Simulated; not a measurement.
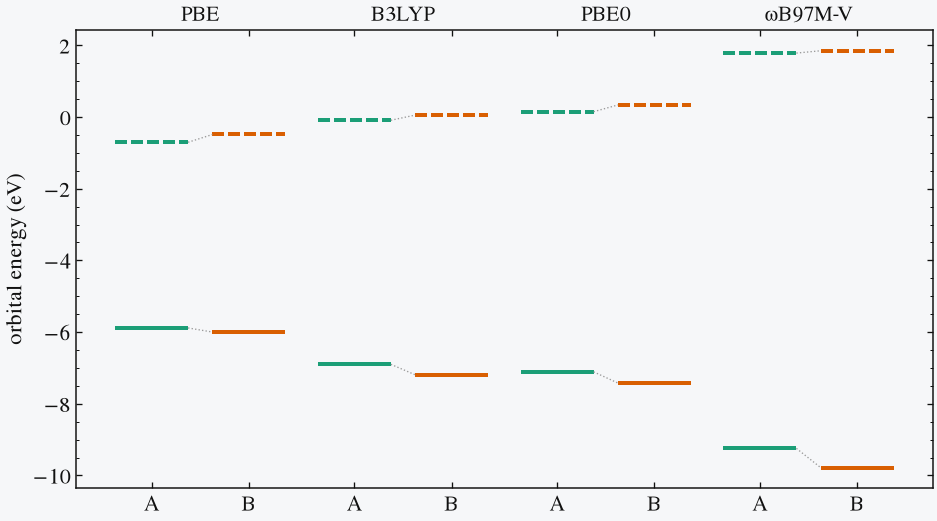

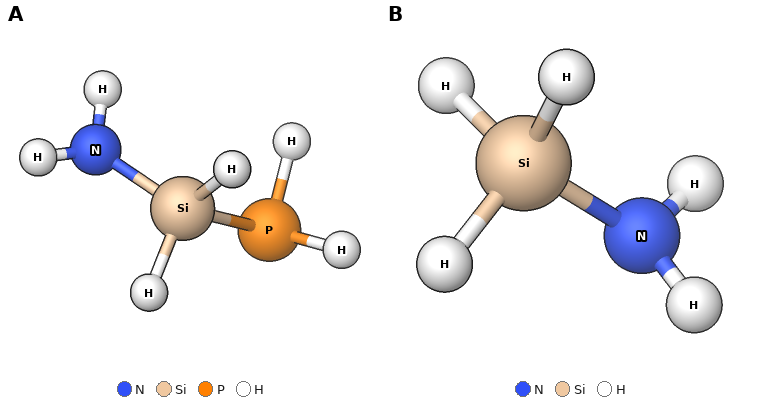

One change: A, SiPNH₆ (SMILES N[SiH2]P), becomes B, SiNH₅ (SMILES N[SiH3]). PH₂ on Si is replaced by H. HOMO (solid) and LUMO (dashed) computed in def2-TZVPP at PBE0-D4/def2-TZVP geometries, both minima by their frequencies, gas phase. Empty levels above zero depend strongly on the basis.

What does the change do to HOMO and LUMO?

Answer. PBE: the HOMO falls by 0.11 eV, the LUMO rises by 0.22 eV, and the separation goes from 5.18 to 5.51 eV. B3LYP: the HOMO falls by 0.29 eV, the LUMO rises by 0.14 eV, and the separation goes from 6.81 to 7.25 eV. PBE0: the HOMO falls by 0.31 eV, the LUMO rises by 0.19 eV, and the separation goes from 7.26 to 7.76 eV. ωB97M-V: the HOMO falls by 0.54 eV, the LUMO rises by 0.07 eV, and the separation goes from 11.03 to 11.63 eV.

Do the functionals agree on the effect?

Answer. They agree on the direction for both levels; the HOMO shift lies between −0.54 and −0.11 eV and the LUMO shift between 0.07 and 0.22 eV, while the separations themselves differ by up to 6.1 eV between functionals.
